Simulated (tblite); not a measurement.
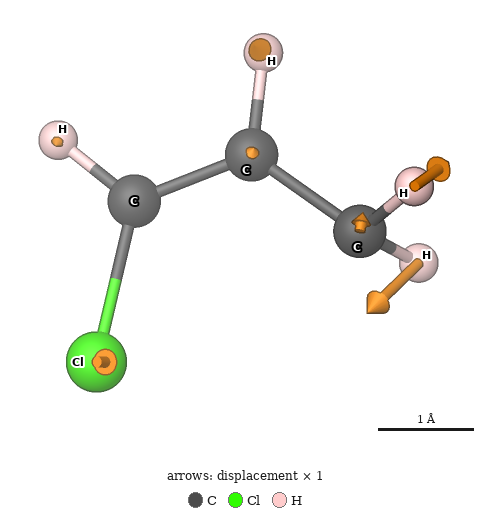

This is a relaxation of C₃H₄Cl (multiplicity 2). The starting structure is drawn; orange arrows show the displacements, at their true length. The two geometries are superimposed by the best rigid fit.

The picture is a ball-and-stick view, seen at a tilt.

The calculation used tblite 0.8.0, GFN2-xTB geometry optimisation, gas phase. 

Question: Which element moves most?

Answer: Hydrogen: up to 1.08 Å, against 0.45 Å for chlorine.

Question: What happened in the run?

Answer: After 38 geometry steps the energy has fallen by 26.4 kcal/mol. The largest move after the best rigid fit is that of an H atom, 1.08 Å. Largest moves by element: H 1.08 Å, Cl 0.45 Å, C 0.22 Å. Near-neighbour distances that change, for instance: C–C 1.473 → 1.364 Å, C–Cl 1.760 → 1.701 Å, C–H 1.118 → 1.074 Å, C–C 1.340 → 1.382 Å. Bond angles that change, for instance: C–C–H 110.8° → 121.2°, C–C–H 113.9° → 121.3°, H–C–H 114.5° → 117.5°.

Time and hardware: the GFN2-xTB geometry optimisation behind this (8 atoms in its input) took 0.11 s of wall time on one thread of Intel Xeon Platinum 8581C, with a peak memory of 0.18 GiB. The host was shared, so the time is rough.
